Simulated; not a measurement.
Input

```
crystal:
  periodic: [false, false, false]
  atoms:
    - {symbol: C, position_ang: [-3.127107, 1.761336, 1.808838]}
    - {symbol: C, position_ang: [-2.389133, 0.554252, 1.473684]}
    - {symbol: C, position_ang: [-1.770937, -0.453133, 1.202455]}
    - {symbol: C, position_ang: [-1.011717, -1.656806, 0.846320]}
    - {symbol: F, position_ang: [1.910895, -1.954108, 1.665602]}
    - {symbol: "N", position_ang: [0.053142, -1.440045, -0.112645]}
    - {symbol: N, position_ang: [2.648000, -1.461905, -1.026429]}
    - {symbol: Si, position_ang: [1.674443, -1.065729, 0.314441]}
    - {symbol: H, position_ang: [-2.624418, 2.656255, 1.409450]}
    - {symbol: H, position_ang: [-4.147061, 1.736953, 1.393911]}
    - {symbol: H, position_ang: [-3.211384, 1.885977, 2.899885]}
    - {symbol: H, position_ang: [-0.566866, -2.088724, 1.757507]}
    - {symbol: H, position_ang: [-1.713282, -2.422734, 0.468736]}
    - {symbol: H, position_ang: [-0.274798, -1.108454, -1.013616]}
    - {symbol: H, position_ang: [2.038781, 0.318476, 0.715615]}
    - {symbol: H, position_ang: [2.547454, -2.349207, -1.505397]}
    - {symbol: H, position_ang: [3.569473, -1.060623, -1.149133]}
basis:
  gaussian:
    orbitals: def2-SVPD
output:
  forces: true
  orbitals: {seedname: orbitals}
hamiltonian:
  xc: pbe0
```

Command:

```sh
dft run input.yaml --threads 4 --pin off --max-ram 7830MiB --events-out events.jsonl --progress --plain --runs-dir runs
```

Geometry: PBE0-D3(BJ)/def2-SVP.

Method: isolated molecule in a Gaussian basis; Kohn-Sham density functional theory, functional PBE0.

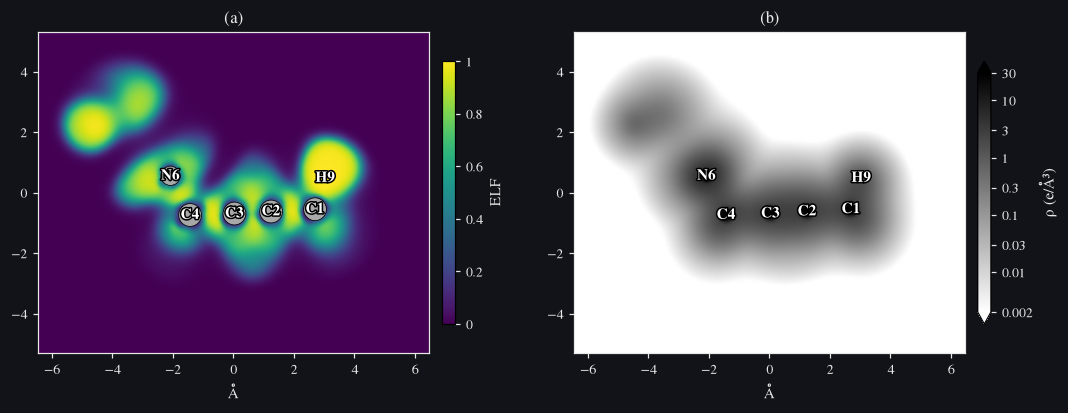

C₄H₉FN₂Si. (a) electron localisation function; (b) electron density on the plane of atoms C3, C4 and N6. Grey discs cover the atomic cores in the ELF map.

What does the map show?

Answer.
- The plane passes through C, N and H nuclei.
- C–C (1.21 Å): ρ at the midpoint is about 2.6 e/Å³; the ELF peaks at about 0.80 between the atoms (a multiple bond).
- C–N (1.45 Å): the density is about 1.9 e/Å³ at the midpoint; the ELF peaks at about 0.95 between the atoms; localised, covalent bonding.
- C–H (1.10 Å): ρ at the midpoint is about 1.9 e/Å³; the ELF climbs to about 1 towards the hydrogen, as it does in any bond to H: an ordinary covalent bond to hydrogen.
- The ELF also peaks beside N6, away from the bonds: lone-pair regions.

Run time: the run behind this (17 atoms in its input) needed 6.3 s on 4 threads of Arm Neoverse V2. The host was shared, and the program was a development build.
